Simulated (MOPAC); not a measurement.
# AM1 run of SiNH4SeF (SMILES N[SiH](F)[SeH])

Aim: the adiabatic ionisation energy of SiNH4SeF at AM1, from 2 runs. 

Program for the calculation: MOPAC 23.2.5.

1 further run of the same task is left out (set aside as unsound or not needed).

### Step 1. Starting point

The species is SiNH4SeF (8 atoms), meant as a singlet with charge 0. SMILES: `N[SiH](F)[SeH]`. All atoms were displaced at random from a relaxed shape. The run starts from this shape.

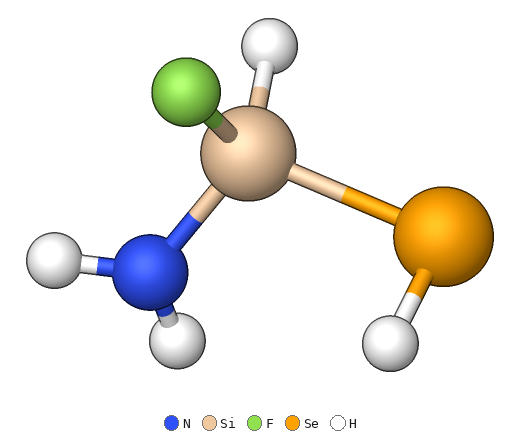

The structure, seen from a chosen angle (nitrogen blue, silicon light orange, fluorine green, selenium orange, hydrogen white).

### Step 2. A geometry optimisation at AM1

Input file mol.mop:

```
DISP GNORM=0.01 MULLIK CYCLES=300 BONDS AM1 AUX(PRECISION=6) T=10M THREADS=1
FH4NSeSi

N     -0.357984     1.104035    -0.263633
Si     0.651429    -0.188493     0.162807
F      0.884306    -0.063391     1.755441
Se    -0.377914    -2.120601    -0.435715
H     -0.866858     1.120621    -1.115411
H     -0.196858     2.039453     0.102146
H      1.998640    -0.276508    -0.420937
H     -1.667925    -1.673848     0.138203
```

Started as:

```
$ mopac mol.mop
```

mol.out:

```text
MOPAC v23.2.5
AM1 CALCULATION RESULTS
[...]
 *  GNORM      - EXIT WHEN GRADIENT NORM DROPS BELOW 0.010
[...]
           Empirical Formula: H4 N Si F Se  =     8 atoms
      MOLECULAR POINT GROUP   :   C1
[...]
 CYCLE:     1 TIME:   0.000 TIME LEFT: 10.00M  GRAD.:    85.506 HEAT: -94.46346
[...]
 CYCLE:    76 TIME:   0.000 TIME LEFT: 10.00M  GRAD.:     0.006 HEAT: -105.4287
[...]
     SCF FIELD WAS ACHIEVED
[...]
                              SUM =       -105.42873 KCAL/MOL = FINAL HEAT OF FORMATION
          TOTAL ENERGY            =       -979.19487 EV
          ELECTRONIC ENERGY       =      -2408.69678 EV
          CORE-CORE REPULSION     =       1429.50191 EV
          COSMO AREA              =        123.11 SQUARE ANGSTROMS
          COSMO VOLUME            =        113.28 CUBIC ANGSTROMS
          GRADIENT NORM           =          0.00588          =       0.00208 PER ATOM
          IONIZATION POTENTIAL    =          8.277732 EV
          HOMO LUMO ENERGIES (EV) =         -8.278 -1.391
          NO. OF FILLED LEVELS    =         13
          MOLECULAR WEIGHT        =        144.0822         POINT GROUP:  C1
[...]
                             CARTESIAN COORDINATES
   1    N       -0.229749201     1.208165868    -0.355157193
   2   Si        0.695826804    -0.078762403     0.173875711
   3    F        0.861684990    -0.114271349     1.778548781
   4   Se       -0.470704214    -2.151427530    -0.452533876
   5    H       -0.168383711     1.597157957    -1.260561364
   6    H       -0.966688517     1.612648527     0.162076935
   7    H        1.932221516    -0.268877755    -0.563114618
   8    H       -1.323054514    -2.204888438     0.696899978
           Empirical Formula: H4 N Si F Se  =     8 atoms
      MOLECULAR POINT GROUP   :   C1
[...]
              NET ATOMIC CHARGES AND DIPOLE CONTRIBUTIONS
  ATOM NO.   TYPE          CHARGE      No. of ELECS.   s-Pop       p-Pop
    1          N          -0.718200        5.7182     1.50563     4.21257
    2         Si           1.395430        2.6046     0.77490     1.82967
    3          F          -0.428069        7.4281     1.87983     5.54824
    4         Se          -0.492024        6.4920     1.97440     4.51762
    5          H           0.213781        0.7862     0.78622
    6          H           0.206378        0.7936     0.79362
    7          H          -0.223022        1.2230     1.22302
    8          H           0.045726        0.9543     0.95427
 DIPOLE           X         Y         Z       TOTAL
 POINT-CHG.     1.305     3.666    -0.574     3.934
 HYBRID        -0.926     0.918     0.777     1.518
 SUM            0.379     4.584     0.203     4.605
[...]
 * JOB ENDED NORMALLY *
[...]
```

Wall time 0.14 s (1 thread of Arm Neoverse V1, shared host).

Steps, from the record of the run:

| step | energy from the first frame kept (eV) | largest force (eV/Å) |
| --- | --- | --- |
| 0 | 0.0000 | 2.3475 |
| 4 | -0.2673 | 1.2399 |
| 8 | -0.3235 | 0.2173 |
| 12 | -0.3508 | 0.2020 |
| 16 | -0.3866 | 0.3705 |
| 20 | -0.4111 | 0.3671 |
| 24 | -0.4448 | 0.1920 |
| 28 | -0.4624 | 0.2650 |
| 32 | -0.4699 | 0.0898 |
| 36 | -0.4724 | 0.0737 |
| 40 | -0.4731 | 0.0150 |
| 44 | -0.4734 | 0.0263 |
| 48 | -0.4737 | 0.0570 |
| 52 | -0.4739 | 0.0148 |
| 56 | -0.4746 | 0.0524 |
| 60 | -0.4750 | 0.0378 |
| 64 | -0.4754 | 0.0167 |
| 68 | -0.4755 | 0.0039 |
| 72 | -0.4755 | 0.0028 |
| 75 | -0.4755 | 0.0001 |

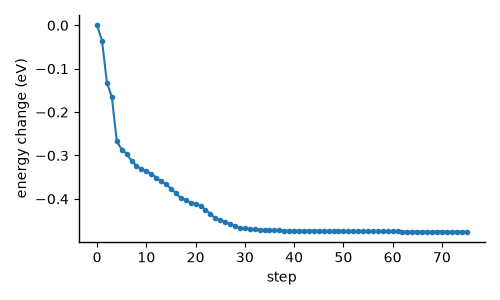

Energy along the run.

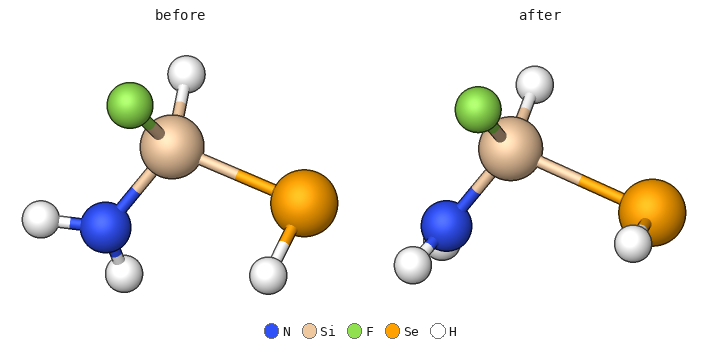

Before and after, at one scale.

After the run. Bond lengths: N1–Si2 1.671 Å, Si2–F3 1.614 Å, Si2–Se4 2.459 Å, N1–H5 0.987 Å, N1–H6 0.987 Å, Si2–H7 1.452 Å, Se4–H8 1.432 Å. Angles: N1–Si2–F3 112.9°, N1–Si2–Se4 107.8°, F3–Si2–Se4 106.5°, N1–Si2–H7 114.3°, F3–Si2–H7 114.5°, Se4–Si2–H7 99.5°, Si2–N1–H5 124.0°, Si2–N1–H6 124.3°, Si2–Se4–H8 96.3°, H5–N1–H6 111.4°.

### Step 3. The doublet cation: a structure relaxation at AM1

Input file fh4nsesi.mop:

```
DOUBLET DISP UHF GNORM=0.05 CHARGE=1 CYCLES=300 AM1 AUX(PRECISION=6) THREADS=1
FH4NSeSi

N     -0.229749 +1     1.208166 +1    -0.355157 +1
Si     0.695827 +1    -0.078762 +1     0.173876 +1
F      0.861685 +1    -0.114271 +1     1.778549 +1
Se    -0.470704 +1    -2.151428 +1    -0.452534 +1
H     -0.168384 +1     1.597158 +1    -1.260561 +1
H     -0.966689 +1     1.612649 +1     0.162077 +1
H      1.932222 +1    -0.268878 +1    -0.563115 +1
H     -1.323055 +1    -2.204888 +1     0.696900 +1
```

Started as:

```
$ mopac fh4nsesi.mop
```

fh4nsesi.out, cut to the lines that bear on the results:

```text
MOPAC v23.2.5
AM1 CALCULATION RESULTS
[...]
 *  GNORM      - EXIT WHEN GRADIENT NORM DROPS BELOW 0.050
[...]
           Empirical Formula: H4 N Si F Se  =     8 atoms
      MOLECULAR POINT GROUP   :   C1
[...]
 CYCLE:     1 TIME:   0.000 TIME LEFT:  2.00D  GRAD.:    57.170 HEAT:  81.08667
[...]
 CYCLE:    71 TIME:   0.000 TIME LEFT:  2.00D  GRAD.:     0.035 HEAT:  77.71099
[...]
     SCF FIELD WAS ACHIEVED
[...]
                              SUM =         77.71099 KCAL/MOL = FINAL HEAT OF FORMATION
          TOTAL ENERGY            =       -971.25318 EV
          ELECTRONIC ENERGY       =      -2395.88979 EV
          CORE-CORE REPULSION     =       1424.63661 EV
          COSMO AREA              =        124.07 SQUARE ANGSTROMS
          COSMO VOLUME            =        114.45 CUBIC ANGSTROMS
          GRADIENT NORM           =          0.03545          =       0.01253 PER ATOM
          IONIZATION POTENTIAL    =         13.352099 EV
          ALPHA SOMO LUMO (EV)    =        -13.908 -5.948
          BETA  SOMO LUMO (EV)    =        -13.352 -7.604
          NO. OF ALPHA ELECTRONS  =         13
          NO. OF BETA  ELECTRONS  =         12
          MOLECULAR WEIGHT        =        144.0822         POINT GROUP:  C1
[...]
                             CARTESIAN COORDINATES
[...]
              NET ATOMIC CHARGES AND DIPOLE CONTRIBUTIONS
  ATOM NO.   TYPE          CHARGE      No. of ELECS.   s-Pop       p-Pop
    1          N          -0.701763        5.7018     1.50608     4.19568
    2         Si           1.336742        2.6633     0.78682     1.87644
    3          F          -0.401564        7.4016     1.87883     5.52273
    4         Se           0.569490        5.4305     1.96793     3.46258
    5          H           0.241161        0.7588     0.75884
    6          H           0.237294        0.7627     0.76271
    7          H          -0.194142        1.1941     1.19414
    8          H          -0.087218        1.0872     1.08722
 DIPOLE           X         Y         Z       TOTAL
 POINT-CHG.    -0.084     0.791    -3.170     3.268
 HYBRID        -0.107     0.809     1.049     1.329
 SUM           -0.191     1.599    -2.121     2.663
[...]
                    (S**2)  =    0.796919
[...]
 * JOB ENDED NORMALLY *
[...]
```

Wall time 0.14 s (1 thread of Arm Neoverse V1, shared host).

The path in brief:

| step | energy from the first frame kept (eV) | largest force (eV/Å) |
| --- | --- | --- |
| 0 | 0.0000 | 1.8841 |
| 3 | -0.1175 | 0.7356 |
| 6 | -0.1276 | 0.2968 |
| 9 | -0.1318 | 0.0671 |
| 12 | -0.1326 | 0.0299 |
| 15 | -0.1330 | 0.0362 |
| 18 | -0.1333 | 0.0148 |
| 21 | -0.1335 | 0.0194 |
| 24 | -0.1337 | 0.0172 |
| 27 | -0.1340 | 0.0181 |
| 30 | -0.1344 | 0.0350 |
| 33 | -0.1351 | 0.0202 |
| 36 | -0.1356 | 0.0446 |
| 39 | -0.1376 | 0.1159 |
| 42 | -0.1387 | 0.2020 |
| 45 | -0.1418 | 0.0998 |
| 48 | -0.1446 | 0.1200 |
| 51 | -0.1453 | 0.0305 |
| 54 | -0.1455 | 0.0143 |
| 57 | -0.1463 | 0.0135 |
| 60 | -0.1464 | 0.0055 |
| 63 | -0.1464 | 0.0019 |
| 66 | -0.1464 | 0.0024 |
| 69 | -0.1464 | 0.0018 |
| 70 | -0.1464 | 0.0010 |

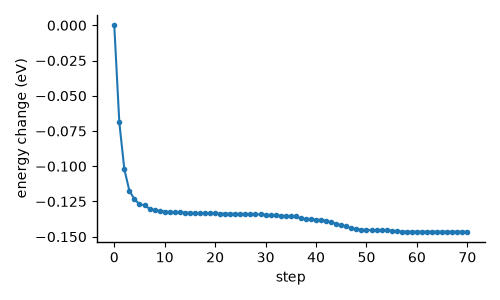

Energy along the run.

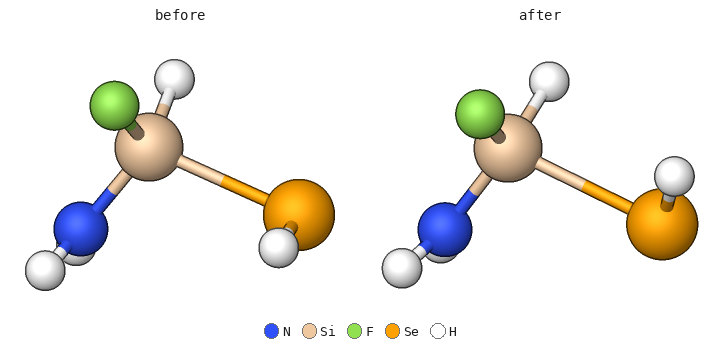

Before and after, at one scale.

After the run. Bond lengths: N1–Si2 1.655 Å, Si2–F3 1.606 Å, Si2–Se4 2.568 Å, N1–H5 0.992 Å, N1–H6 0.992 Å, Si2–H7 1.449 Å, Se4–H8 1.396 Å. Angles: N1–Si2–F3 116.6°, N1–Si2–Se4 104.4°, F3–Si2–Se4 101.6°, N1–Si2–H7 118.7°, F3–Si2–H7 117.1°, Se4–Si2–H7 91.8°, Si2–N1–H5 124.9°, Si2–N1–H6 124.3°, Si2–Se4–H8 92.5°, H5–N1–H6 110.6°.

### Step 4. What came out

Level: AM1.

| quantity | value |
| --- | --- |
| run 1, AM1: total energy at the end | -35.98475 Eh |
| run 1, AM1: dipole moment | 4.60 D |
| run 1, AM1: HOMO energy | -8.28 eV |
| run 1, AM1: LUMO energy | -1.39 eV |
| run 1, AM1: HOMO–LUMO gap | 6.89 eV |
| run 1, AM1: heat of formation | -105.4 kcal/mol |
| doublet cation: total energy at the end | -35.69290 Eh |
| doublet cation: HOMO energy (over α and β) | -13.35 eV |
| doublet cation: LUMO energy (over α and β) | -7.60 eV |
| doublet cation: heat of formation | 77.7 kcal/mol |
| doublet cation: ⟨S²⟩ | 0.797 |
| adiabatic ionisation energy (to the doublet cation, no zero-point term) | 7.942 eV |

**Reading.** The adiabatic ionisation energy (to the doublet cation, no zero-point term) is 7.94 eV (766 kJ/mol). The optimisation (run 1, AM1) took 75 steps and changed the energy by -0.475 eV. The optimisation (doublet cation) took 70 steps and changed the energy by -0.146 eV.
